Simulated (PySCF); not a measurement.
# 3-dimethylamino-1-propyne: runs on many settings

Which settings matter for 3-dimethylamino-1-propyne (`C#CCN(C)C`), and how do bad ones show?

Programs: PySCF 2.14.0, with density-fitted response routines of our own. Each step states its level of theory. These are calculated values for one molecule in the gas phase, unless marked as measured. Atoms count from 0, in the outputs and in this text.

## Step 1: The molecule as given

15 atoms, charge 0, multiplicity 1; geometry from: GFN2-xTB.

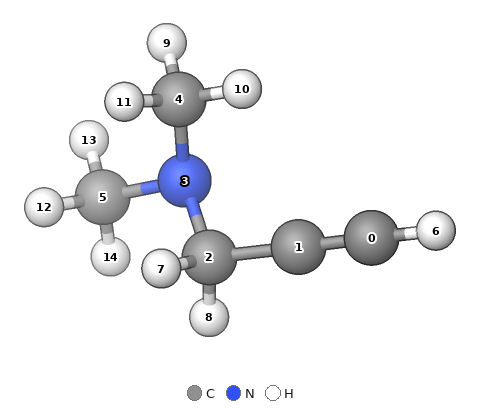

As it starts; carbon grey, nitrogen blue, hydrogen white, atoms numbered.

## Step 2: J couplings: PBE0/pcSseg-0

The job: settings as JSON, then the geometry in Å.

```
{"job": {"kind": "j", "xc": "PBE0", "basis": "pcSseg-0", "scf": {"aux": "def2-qzvpp-jkfit", "damp": 0.2}}, "charge": 0, "multiplicity": 1}
C      1.235538    -2.480654    -1.417348
C      0.572821    -1.785166    -0.703968
C     -0.213474    -0.932049     0.167911
N     -0.428627     0.382385    -0.421242
C      0.815724     1.100759    -0.590054
C     -1.383957     1.151972     0.342941
H      1.804680    -3.101120    -2.043134
H      0.295127    -0.867343     1.150938
H     -1.191470    -1.401296     0.319959
H      0.619036     2.028990    -1.124366
H      1.498592     0.493321    -1.181078
H      1.300097     1.343257     0.370455
H     -1.039314     1.370926     1.367684
H     -1.563571     2.096700    -0.168548
H     -2.325617     0.607307     0.402282
```

With the program's defaults for keys left out, this is: PBE0/pcSseg-0 indirect spin-spin coupling, non-relativistic, gas phase.

Launch:

```console
OMP_NUM_THREADS=1 python probes_run.py task.json out
```

The driver reads the jobs from task.json and runs them one after another.

Standard output:

```text
damping 0.20 in the first 6 cycles
final grid: 115384 points
cycle   1  E = -249.7147459098  dE =  6.178e-01  |g| = 2.534e-01  |ddm| = 3.795e+00
cycle   2  E = -249.7299499601  dE = -1.520e-02  |g| = 1.441e-01  |ddm| = 6.047e-01
cycle   3  E = -249.7316482152  dE = -1.698e-03  |g| = 1.224e-01  |ddm| = 2.973e-01
cycle   4  E = -249.7300409175  dE =  1.607e-03  |g| = 1.466e-01  |ddm| = 2.640e-01
cycle   5  E = -249.7244433513  dE =  5.598e-03  |g| = 2.093e-01  |ddm| = 3.213e-01
cycle   6  E = -249.6848575837  dE =  3.959e-02  |g| = 4.487e-01  |ddm| = 5.785e-01
cycle   7  E = -249.5135799286  dE =  1.713e-01  |g| = 9.248e-01  |ddm| = 1.211e+00
cycle   8  E = -249.7350321888  dE = -2.215e-01  |g| = 3.241e-02  |ddm| = 8.304e-01
cycle   9  E = -249.7352005208  dE = -1.683e-04  |g| = 1.831e-02  |ddm| = 6.028e-02
cycle  10  E = -249.7352715793  dE = -7.106e-05  |g| = 2.323e-03  |ddm| = 2.394e-02
cycle  11  E = -249.7352729058  dE = -1.326e-06  |g| = 3.712e-04  |ddm| = 2.931e-03
cycle  12  E = -249.7352729371  dE = -3.138e-08  |g| = 1.220e-04  |ddm| = 4.782e-04
cycle  13  E = -249.7352729409  dE = -3.749e-09  |g| = 1.318e-05  |ddm| = 1.364e-04
cycle  14  E = -249.7352729409  dE = -5.963e-11  |g| = 2.638e-06  |ddm| = 2.878e-05
converged SCF energy = -249.7352729409

Indirect spin-spin couplings (Hz)
  i      j    bonds     total        FC       PSO       DSO        SD
  0 C    1 C    1    365.163   357.705     7.343     0.115         -
  0 C    2 C    2     10.662    11.099    -0.310    -0.127         -
  0 C    3 N    3     -4.857    -4.916     0.053     0.021    -0.014
  0 C    4 C    4      0.340     0.382    -0.015    -0.028         -
  0 C    5 C    4      1.261     1.257     0.080    -0.077         -
  0 C    6 H    1    254.175   254.538    -0.948     0.585         -
  0 C    7 H    3      7.750     7.699     0.448    -0.398         -
  0 C    8 H    3      8.352     8.310     0.455    -0.412         -
  0 C    9 H    5     -0.280    -0.088     0.046    -0.238         -
  0 C   11 H    5     -0.199    -0.046     0.046    -0.198         -
  1 C    2 C    1    149.881   151.137    -1.511     0.255         -
  1 C    3 N    2     -0.128    -0.201     0.063    -0.023     0.033
  1 C    4 C    3      1.138     1.136    -0.030     0.032         -
  1 C    5 C    3     11.713    11.739     0.044    -0.070         -
  1 C    6 H    2     28.741    25.317     4.592    -1.168         -
  1 C    7 H    2    -14.722   -14.632    -0.085    -0.005         -
  1 C    8 H    2    -19.490   -19.421    -0.053    -0.016         -
  1 C    9 H    4      0.334     0.451     0.136    -0.253         -
  1 C   11 H    4      0.482     0.480     0.070    -0.068         -
  1 C   12 H    4     -0.856    -0.746     0.131    -0.241         -
  1 C   13 H    4      0.984     1.135     0.151    -0.302         -
  1 C   14 H    4      0.512     0.590     0.100    -0.177         -
  2 C    3 N    1    -16.384   -15.967     0.234    -0.118    -0.533
  2 C    4 C    2     -1.583    -1.351    -0.234     0.002         -
  2 C    5 C    2      1.140     1.349    -0.212     0.003         -
  2 C    6 H    3      4.428     4.725     0.160    -0.457         -
  2 C    7 H    1    136.723   134.605     1.010     1.108         -
  2 C    8 H    1    148.479   146.407     0.976     1.096         -
  2 C    9 H    3     11.103    11.434     0.171    -0.501         -
  2 C   10 H    3      1.882     1.885    -0.079     0.076         -
  2 C   11 H    3      2.089     2.107    -0.024     0.006         -
  2 C   12 H    3      2.452     2.454    -0.024     0.022         -
  2 C   13 H    3     12.714    13.036     0.173    -0.495         -
  2 C   14 H    3      2.028     1.999    -0.049     0.078         -
  3 N    4 C    1    -15.791   -15.533     0.336    -0.105    -0.489
  3 N    5 C    1    -15.852   -15.621     0.348    -0.103    -0.477
  3 N    6 H    4      1.600     1.539    -0.036     0.100    -0.003
  3 N    7 H    2     -0.724    -0.584    -0.187     0.028     0.019
  3 N    8 H    2      1.094     1.287    -0.197    -0.008     0.012
  3 N    9 H    2     -0.809    -0.684    -0.147     0.016     0.005
  3 N   10 H    2      0.183     0.309    -0.131     0.004     0.002
  3 N   11 H    2      0.678     0.753    -0.134     0.049     0.010
  3 N   12 H    2      0.429     0.515    -0.153     0.055     0.012
  3 N   13 H    2     -0.911    -0.781    -0.154     0.018     0.006
  3 N   14 H    2     -0.142    -0.041    -0.126     0.022     0.003
  4 C    5 C    2     -1.552    -1.275    -0.261    -0.016         -
  4 C    6 H    5     -0.203    -0.061     0.036    -0.177         -
  4 C    7 H    3      2.997     2.967     0.006     0.023         -
  4 C    8 H    3      8.324     8.662     0.196    -0.533         -
  4 C    9 H    1    146.554   144.627     1.053     0.874         -
  4 C   10 H    1    146.740   144.884     0.945     0.910         -
  4 C   11 H    1    130.258   128.237     1.113     0.907         -
  4 C   12 H    3      2.408     2.476    -0.032    -0.036         -
  4 C   13 H    3      1.378     1.424    -0.059     0.013         -
  4 C   14 H    3     10.356    10.739     0.160    -0.543         -
  5 C    7 H    3      1.365     1.407    -0.003    -0.040         -
  5 C    8 H    3      2.304     2.276    -0.057     0.085         -
  5 C    9 H    3      1.346     1.399    -0.045    -0.008         -
  5 C   10 H    3     10.950    11.317     0.169    -0.536         -
  5 C   11 H    3      2.672     2.718    -0.022    -0.025         -
  5 C   12 H    1    131.019   129.050     1.093     0.877         -
  5 C   13 H    1    146.752   144.876     1.026     0.851         -
  5 C   14 H    1    144.457   142.556     1.046     0.855         -
  6 H    7 H    4     -3.484    -2.512     0.508    -1.480         -
  6 H    8 H    4     -3.791    -2.803     0.509    -1.497         -
  6 H    9 H    6     -0.567     0.015     0.287    -0.869         -
  6 H   10 H    6     -0.179     0.050    -0.109    -0.120         -
  6 H   11 H    6     -0.561     0.027     0.273    -0.861         -
  6 H   12 H    6     -0.602    -0.010     0.352    -0.944         -
  6 H   13 H    6     -0.580    -0.008     0.326    -0.898         -
  6 H   14 H    6     -0.551     0.002     0.302    -0.855         -
  7 H    8 H    2    -14.521   -13.794     0.922    -1.649         -
  7 H    9 H    4     -1.591    -0.561     0.713    -1.743         -
  7 H   10 H    4      0.259     0.499     0.109    -0.349         -
  7 H   11 H    4      1.234     0.543    -0.633     1.324         -
  7 H   12 H    4      1.166     0.580    -0.550     1.137         -
  7 H   13 H    4     -1.590    -0.573     0.709    -1.725         -
  8 H    9 H    4     -0.270     0.861     0.844    -1.975         -
  8 H   10 H    4     -0.751     0.308     0.750    -1.810         -
  8 H   11 H    4     -1.384    -0.431     0.722    -1.675         -
  8 H   13 H    4     -0.509     0.455     0.633    -1.597         -
  8 H   14 H    4      0.754    -0.271    -0.881     1.906         -
  9 H   10 H    2    -13.955   -12.723     0.890    -2.122         -
  9 H   11 H    2    -11.710   -10.547     0.915    -2.078         -
  9 H   13 H    4      0.515    -0.270    -0.760     1.544         -
  9 H   14 H    4     -0.669     0.370     0.625    -1.664         -
 10 H   11 H    2    -11.904   -10.795     0.847    -1.956         -
 10 H   12 H    4     -1.517    -0.463     0.664    -1.718         -
 10 H   13 H    4     -0.614     0.418     0.621    -1.653         -
 10 H   14 H    4      0.202     1.380     0.805    -1.983         -
 11 H   12 H    4      0.917     0.331    -0.615     1.201         -
 11 H   14 H    4     -1.565    -0.481     0.689    -1.773         -
 12 H   13 H    2    -11.911   -10.729     0.926    -2.108         -
 12 H   14 H    2    -11.576   -10.393     0.929    -2.112         -
 13 H   14 H    2    -13.966   -12.678     0.937    -2.226         -
```

Wall time 15 s (1 thread of Arm Neoverse N1, shared host).

The basis is not made for couplings: without tight functions at the nuclei these values are rough.

Couplings of 1 Hz or more over one to four bonds, nine at most for each number, with means over like pairs (isotopes 13C, 1H, 15N):

```tsv
pair	bonds	J (Hz)	Fermi contact (Hz)
C0–C1	1	365.2	357.7
C0–H6	1	254.2	254.5
C1–C2	1	149.9	151.1
C2–H7	1	142.6	140.5
C4–H9	1	141.0	139.0
C2–N3	1	-16.4	-16.0
N3–C4	1	-15.8	-15.6
C1–H6	2	28.7	25.3
C1–H7	2	-17.1	-17.0
H7–H8	2	-14.5	-13.8
H9–H10	2	-12.5	-11.3
C0–C2	2	10.7	11.1
C4–C5	2	-1.6	-1.3
C0–H7	3	8.1	8.0
C1–C4	3	6.4	6.4
C2–H9	3	5.4	5.5
C0–N3	3	-4.9	-4.9
C4–H12	3	4.9	5.0
C2–H6	3	4.4	4.7
C4–H7	3	3.7	3.8
H6–H7	4	-3.6	-2.7
N3–H6	4	1.6	1.5
```

Means hide unlike values in this fixed geometry: C1–C4 from 1.1 to 11.7 Hz; C2–H9 from 1.9 to 12.7 Hz; C4–H12 from 1.3 to 10.9 Hz. They hold only if the pairs exchange fast.

The spin-dipole term was solved for some atoms only; pairs without it lack that part.

Quadrupole couplings from the field gradients of the same density:

```tsv
atom	isotope	eQq/h (MHz)	η
N3	14N	-6.954	0.08
```

## Step 3: J couplings: BP86/def2-TZVP

Settings changed since step 2:

```diff
@@ -1,2 +1,2 @@
-{"job": {"kind": "j", "xc": "PBE0", "basis": "pcSseg-0", "scf": {"aux": "def2-qzvpp-jkfit", "damp": 0.2}}, "charge": 0, "multiplicity": 1}
+{"job": {"kind": "j", "xc": "BP86", "basis": "def2-TZVP", "scf": {"conv": 1e-06}}, "charge": 0, "multiplicity": 1}
 C      1.235538    -2.480654    -1.417348
```

Level: BP86/def2-TZVP indirect spin-spin coupling, non-relativistic, gas phase.

Standard output:

```text
final grid: 115384 points
cycle   1  E = -250.6002573775  dE =  5.016e-01  |g| = 5.886e-01  |ddm| = 3.374e+00
cycle   2  E = -250.5146024941  dE =  8.565e-02  |g| = 8.127e-01  |ddm| = 2.276e+00
cycle   3  E = -250.6888574599  dE = -1.743e-01  |g| = 1.496e-01  |ddm| = 1.667e+00
cycle   4  E = -250.6926938371  dE = -3.836e-03  |g| = 6.861e-02  |ddm| = 2.992e-01
cycle   5  E = -250.6934386140  dE = -7.448e-04  |g| = 3.256e-02  |ddm| = 9.657e-02
cycle   6  E = -250.6936795237  dE = -2.409e-04  |g| = 1.134e-02  |ddm| = 2.509e-02
cycle   7  E = -250.6937096601  dE = -3.014e-05  |g| = 1.875e-03  |ddm| = 9.476e-03
cycle   8  E = -250.6937104890  dE = -8.288e-07  |g| = 4.236e-04  |ddm| = 2.813e-03
converged SCF energy = -250.6937104890

Indirect spin-spin couplings (Hz)
  i      j    bonds     total        FC       PSO       DSO        SD
  0 C    1 C    1    178.664   172.492     6.085     0.088         -
  0 C    2 C    2     13.820    14.033    -0.080    -0.133         -
  0 C    3 N    3     -0.693    -0.743     0.045     0.021    -0.016
  0 C    5 C    4      1.280     1.232     0.126    -0.078         -
  0 C    6 H    1    227.493   227.650    -0.659     0.502         -
  0 C    7 H    3      1.524     1.257     0.682    -0.415         -
  0 C    8 H    3      1.451     1.179     0.702    -0.430         -
  0 C   13 H    5      0.341     0.347     0.266    -0.272         -
  1 C    2 C    1     66.488    67.891    -1.650     0.248         -
  1 C    3 N    2     -2.974    -3.082     0.093    -0.022     0.037
  1 C    4 C    3      0.520     0.545    -0.057     0.032         -
  1 C    5 C    3      7.890     7.889     0.071    -0.071         -
  1 C    6 H    2     48.338    44.275     5.274    -1.210         -
  1 C    7 H    2     -4.471    -4.359    -0.088    -0.025         -
  1 C    8 H    2     -8.133    -8.034    -0.063    -0.036         -
  1 C    9 H    4      0.446     0.492     0.212    -0.258         -
  1 C   11 H    4      0.341     0.332     0.079    -0.070         -
  1 C   12 H    4     -0.658    -0.631     0.217    -0.244         -
  1 C   13 H    4      1.644     1.691     0.259    -0.306         -
  1 C   14 H    4      0.662     0.685     0.157    -0.179         -
  2 C    3 N    1      1.156     1.497     0.340    -0.111    -0.571
  2 C    4 C    2      0.506     0.755    -0.247    -0.002         -
  2 C    5 C    2      2.335     2.581    -0.245    -0.001         -
  2 C    6 H    3      2.779     2.849     0.400    -0.470         -
  2 C    7 H    1    115.299   113.656     0.600     1.043         -
  2 C    8 H    1    121.725   120.076     0.629     1.021         -
  2 C    9 H    3     11.099    11.228     0.387    -0.516         -
  2 C   10 H    3      1.822     1.866    -0.109     0.066         -
  2 C   11 H    3      2.743     2.766    -0.022    -0.001         -
  2 C   12 H    3      3.172     3.186    -0.031     0.017         -
  2 C   13 H    3     13.093    13.222     0.379    -0.509         -
  2 C   14 H    3      2.167     2.182    -0.086     0.072         -
  3 N    4 C    1      1.250     1.470     0.411    -0.097    -0.534
  3 N    5 C    1      1.597     1.787     0.425    -0.095    -0.520
  3 N    6 H    4      0.973     0.950    -0.075     0.102    -0.003
  3 N    7 H    2     -1.143    -0.964    -0.233     0.044     0.011
  3 N    8 H    2     -1.054    -0.874    -0.182     0.004    -0.002
  3 N    9 H    2     -2.751    -2.628    -0.143     0.028    -0.008
  3 N   10 H    2     -1.661    -1.536    -0.130     0.016    -0.012
  3 N   11 H    2      0.200     0.342    -0.207     0.065    -0.000
  3 N   12 H    2     -0.146     0.010    -0.225     0.071    -0.003
  3 N   13 H    2     -2.844    -2.705    -0.161     0.030    -0.008
  3 N   14 H    2     -2.005    -1.902    -0.127     0.034    -0.010
  4 C    5 C    2      0.529     0.826    -0.276    -0.021         -
  4 C    7 H    3      3.558     3.547    -0.005     0.016         -
  4 C    8 H    3      8.053     8.196     0.405    -0.549         -
  4 C    9 H    1    119.482   117.806     0.887     0.789         -
  4 C   10 H    1    120.384   118.795     0.765     0.823         -
  4 C   11 H    1    109.932   108.216     0.887     0.829         -
  4 C   12 H    3      2.989     3.042    -0.008    -0.045         -
  4 C   13 H    3      1.516     1.577    -0.064     0.003         -
  4 C   14 H    3     10.583    10.750     0.391    -0.558         -
  5 C    7 H    3      1.943     1.980     0.012    -0.049         -
  5 C    8 H    3      2.398     2.423    -0.101     0.076         -
  5 C    9 H    3      1.432     1.489    -0.040    -0.018         -
  5 C   10 H    3     11.489    11.640     0.401    -0.552         -
  5 C   11 H    3      3.405     3.444    -0.005    -0.034         -
  5 C   12 H    1    110.385   108.713     0.873     0.799         -
  5 C   13 H    1    119.906   118.271     0.868     0.766         -
  5 C   14 H    1    117.571   115.910     0.890     0.771         -
  6 H    7 H    4     -2.615    -2.327     1.234    -1.522         -
  6 H    8 H    4     -2.852    -2.559     1.246    -1.539         -
  6 H    9 H    6     -0.189     0.015     0.688    -0.892         -
  6 H   11 H    6     -0.181     0.017     0.687    -0.884         -
  6 H   12 H    6     -0.198    -0.013     0.776    -0.961         -
  6 H   13 H    6     -0.175     0.006     0.734    -0.915         -
  6 H   14 H    6     -0.165     0.008     0.697    -0.871         -
  7 H    8 H    2    -11.783   -11.623     1.691    -1.851         -
  7 H    9 H    4     -0.931    -0.571     1.430    -1.790         -
  7 H   10 H    4      0.474     0.516     0.344    -0.386         -
  7 H   11 H    4      1.224     0.923    -1.037     1.338         -
  7 H   12 H    4      1.039     0.774    -0.879     1.144         -
  7 H   13 H    4     -1.070    -0.716     1.419    -1.772         -
  7 H   14 H    4      0.287     0.382     0.633    -0.729         -
  8 H    9 H    4      1.357     1.726     1.650    -2.019         -
  8 H   11 H    4     -0.796    -0.474     1.398    -1.720         -
  8 H   12 H    4      0.397     0.438     0.384    -0.425         -
  8 H   13 H    4      0.425     0.773     1.294    -1.643         -
  9 H   10 H    2    -11.283   -10.991     2.047    -2.338         -
  9 H   11 H    2     -8.091    -7.833     2.037    -2.295         -
  9 H   12 H    4      0.264     0.389     0.634    -0.759         -
  9 H   14 H    4      0.227     0.597     1.341    -1.711         -
 10 H   11 H    2     -8.400    -8.154     1.928    -2.174         -
 10 H   12 H    4     -0.907    -0.543     1.402    -1.766         -
 10 H   13 H    4      0.290     0.657     1.334    -1.700         -
 10 H   14 H    4      2.130     2.510     1.648    -2.028         -
 11 H   12 H    4      0.741     0.478    -0.950     1.213         -
 11 H   13 H    4      0.357     0.454     0.535    -0.632         -
 11 H   14 H    4     -0.926    -0.549     1.445    -1.822         -
 12 H   13 H    2     -8.425    -8.159     2.058    -2.325         -
 12 H   14 H    2     -7.867    -7.596     2.059    -2.331         -
 13 H   14 H    2    -11.332   -11.027     2.134    -2.439         -
```

Run time: 50 s. Hardware: 1 thread of Arm Neoverse N1, shared host; peak memory 0.73 GiB.

The basis is not made for couplings: without tight functions at the nuclei these values are rough.

This run: J(C0,H6) 227.5 Hz, J(C0,C1) 178.7 Hz, J(C2,H7) 118.5 Hz (means over like pairs).

(Continued in part 2 of 2.)
